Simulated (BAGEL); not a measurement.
# GaBNH5 (SMILES B[NH][GaH2]): HF/6-31G(d) (density fitting with qzvpp-jkfit, spherical functions)

Aim: the vertical singlet–triplet gap of GaBNH5 at HF/6-31G* (density fitting with qzvpp-jkfit, spherical functions), from 2 runs. 

Program for the calculation: BAGEL 1.2.2.

6 further runs of the same task are left out: 6 that didn't finish.

**1. The molecule**

GaBNH5 has 8 atoms, charge 0, and is taken as a singlet. SMILES: `B[NH][GaH2]`. Geometry: relaxed at PBE0-D4/def2-TZVP.

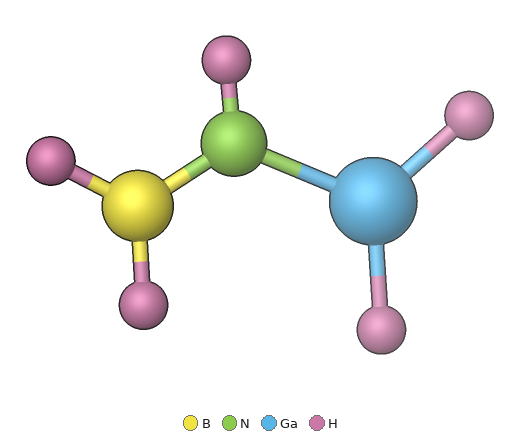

Viewed from a chosen angle; boron yellow, nitrogen green, gallium blue, hydrogen pink.

**2. The energy at HF/6-31G(d) (density fitting with qzvpp-jkfit, spherical functions)**

File calc.json:

```json
{ "bagel" : [

{
  "title" : "molecule",
  "basis" : "6-31gs.json",
  "df_basis" : "qzvpp-jkfit",
  "angstrom" : "true",
  "geometry" : [
    { "atom" : "B", "xyz" : [   -0.727600,    0.943000,   -0.767400 ] },
    { "atom" : "N", "xyz" : [   -0.464100,    0.159700,    0.362000 ] },
    { "atom" : "Ga", "xyz" : [    0.966800,   -1.005500,    0.543300 ] },
    { "atom" : "H", "xyz" : [   -1.682500,    1.670400,   -0.793700 ] },
    { "atom" : "H", "xyz" : [    0.016800,    0.874300,   -1.707100 ] },
    { "atom" : "H", "xyz" : [   -1.108300,    0.239100,    1.136500 ] },
    { "atom" : "H", "xyz" : [    1.936600,   -1.099300,   -0.670500 ] },
    { "atom" : "H", "xyz" : [    1.062200,   -1.781700,    1.896900 ] }
  ]
},
{ "title" : "hf" },
{ "title" : "print", "file" : "orbitals.molden", "orbitals" : "true" }

]}
```

The basis set 6-31G* is read from a file made from the Basis Set Exchange's data (not shown).

Started as:

```console
$ BAGEL_NUM_THREADS=1 BAGEL calc.json > calc.out
```

The log of the run:

```text
* using 1 threads per process

  ===============================================================
  ===============================================================

  *** Geometry ***

  { "atom" : "B", "xyz" : [     -1.374965,      1.782012,     -1.450176 ] },
  { "atom" : "N", "xyz" : [     -0.877022,      0.301789,      0.684081 ] },
  { "atom" : "Ga", "xyz" : [      1.826987,     -1.900120,      1.026688 ] },
  { "atom" : "H", "xyz" : [     -3.179464,      3.156599,     -1.499876 ] },
  { "atom" : "H", "xyz" : [      0.031747,      1.652188,     -3.225951 ] },
  { "atom" : "H", "xyz" : [     -2.094383,      0.451834,      2.147674 ] },
  { "atom" : "H", "xyz" : [      3.659644,     -2.077376,     -1.267061 ] },
  { "atom" : "H", "xyz" : [      2.007267,     -3.366925,      3.584621 ] },

  Number of auxiliary basis functions:      508

  Since a DF basis is specified, we compute 2- and 3-index integrals:
    o Being stored without compression. Storage requirement is 0.020 GB

  Number of basis functions:       70
  Number of electrons      :       48

    * METHOD: MOLECULE                             0.21

  *** RHF ***

  === Nuclear Repulsion ===
   158.8014339026

      * DIIS with orbital gradients will be used.

  === RHF iteration (6-31gs.json) ===
      0      -2004.85474626          0.02229263           0.04
      1      -2004.96513779          0.01525564           0.04
      2      -2005.03355000          0.00161326           0.04
      3      -2005.03499513          0.00032147           0.04
      4      -2005.03503695          0.00007848           0.04
      5      -2005.03503951          0.00003292           0.04
      6      -2005.03503986          0.00000967           0.04
      7      -2005.03503993          0.00000135           0.04
      8      -2005.03503993          0.00000045           0.04
      9      -2005.03503993          0.00000018           0.04
     10      -2005.03503993          0.00000003           0.04
     11      -2005.03503993          0.00000001           0.04
     12      -2005.03503993          0.00000000           0.04
    * SCF iteration converged.

    * Permanent dipole moment:
           (   -0.068406,     0.325215,    -0.527296) a.u.

    * METHOD: HF                                   0.68

    * METHOD: PRINT                                0.01

  ===============================================================
```

It took 1 s on 1 thread of Intel Xeon 6975P-C (Granite Rapids), shared host; peak memory 0.11 GiB.

**3. The triplet**

File hf.json:

```json
{ "bagel" : [

{
  "title" : "molecule",
  "basis" : "6-31gs.json",
  "df_basis" : "qzvpp-jkfit",
  "angstrom" : true,
  "geometry" : [
    { "atom" : "B", "xyz" : [      -0.727600,       0.943000,      -0.767400 ] },
    { "atom" : "N", "xyz" : [      -0.464100,       0.159700,       0.362000 ] },
    { "atom" : "Ga", "xyz" : [       0.966800,      -1.005500,       0.543300 ] },
    { "atom" : "H", "xyz" : [      -1.682500,       1.670400,      -0.793700 ] },
    { "atom" : "H", "xyz" : [       0.016800,       0.874300,      -1.707100 ] },
    { "atom" : "H", "xyz" : [      -1.108300,       0.239100,       1.136500 ] },
    { "atom" : "H", "xyz" : [       1.936600,      -1.099300,      -0.670500 ] },
    { "atom" : "H", "xyz" : [       1.062200,      -1.781700,       1.896900 ] }
  ]
},

{
  "title" : "uhf",
  "nopen" : 2
},

{
  "title" : "print",
  "file" : "orbitals.molden",
  "orbitals" : true
}

]}
```

The basis set 6-31G* is read from a file made from the Basis Set Exchange's data (not shown).

Started as:

```console
$ BAGEL_NUM_THREADS=1 BAGEL hf.json > hf.out
```

The log of the run:

```text
* using 1 threads per process

  ===============================================================
  ===============================================================

  *** Geometry ***

  { "atom" : "B", "xyz" : [     -1.374965,      1.782012,     -1.450176 ] },
  { "atom" : "N", "xyz" : [     -0.877022,      0.301789,      0.684081 ] },
  { "atom" : "Ga", "xyz" : [      1.826987,     -1.900120,      1.026688 ] },
  { "atom" : "H", "xyz" : [     -3.179464,      3.156599,     -1.499876 ] },
  { "atom" : "H", "xyz" : [      0.031747,      1.652188,     -3.225951 ] },
  { "atom" : "H", "xyz" : [     -2.094383,      0.451834,      2.147674 ] },
  { "atom" : "H", "xyz" : [      3.659644,     -2.077376,     -1.267061 ] },
  { "atom" : "H", "xyz" : [      2.007267,     -3.366925,      3.584621 ] },

  Number of auxiliary basis functions:      508

  Since a DF basis is specified, we compute 2- and 3-index integrals:
    o Being stored without compression. Storage requirement is 0.020 GB

  Number of basis functions:       70
  Number of electrons      :       48

    * METHOD: MOLECULE                             0.19

  *** Open-shell HF ***

  === Nuclear Repulsion ===
   158.8014339026

      * DIIS with orbital gradients will be used.

  === UHF iteration (6-31gs.json) ===
      0      -2004.31860928          0.05640195           0.09
      1      -2004.25348216          0.07365319           0.08
      2      -2004.08633244          0.08012133           0.09
      3      -2004.79397899          0.01813125           0.08
      4      -2004.83795180          0.00458626           0.09
      5      -2004.84252006          0.00223292           0.09
      6      -2004.84674553          0.00122581           0.08
      7      -2004.85076806          0.00070064           0.08
      8      -2004.85264449          0.00054628           0.09
      9      -2004.85258249          0.00026966           0.08
     10      -2004.85273725          0.00007171           0.08
     11      -2004.85274426          0.00002153           0.09
     12      -2004.85274639          0.00001185           0.10
     13      -2004.85274656          0.00000248           0.10
     14      -2004.85274674          0.00000121           0.10
     15      -2004.85274679          0.00000075           0.10
     16      -2004.85274681          0.00000039           0.09
     17      -2004.85274682          0.00000026           0.09
     18      -2004.85274682          0.00000017           0.09
     19      -2004.85274682          0.00000013           0.09
     20      -2004.85274682          0.00000009           0.09
     21      -2004.85274682          0.00000006           0.09
     22      -2004.85274682          0.00000003           0.10
     23      -2004.85274682          0.00000002           0.10
     24      -2004.85274682          0.00000001           0.10
    * SCF iteration converged.

    * S^2 (UHF) is 2.0262

    * Permanent dipole moment:
           (    1.988889,    -1.569146,     0.155582) a.u.

    * METHOD: UHF                                  2.42

    * METHOD: PRINT                                0.01

  ===============================================================
```

It took 2.8 s on 1 thread of Intel Xeon 6975P-C (Granite Rapids), shared host; peak memory 0.11 GiB.

**4. What came out**

At HF/6-31G* (density fitting with qzvpp-jkfit, spherical functions):

```
                                        quantity           value
                           singlet: total energy  -2005.03504 Eh
                          singlet: dipole moment          1.58 D
                            singlet: HOMO energy       -11.60 eV
                            singlet: LUMO energy         1.37 eV
                          singlet: HOMO–LUMO gap        12.97 eV
                           triplet: total energy  -2004.85275 Eh
                          triplet: dipole moment          6.45 D
                                   triplet: ⟨S²⟩           2.026
vertical energy of the triplet above the singlet        4.960 eV
```

At this shape the triplet lies 4.96 eV (114 kcal/mol) above the singlet.
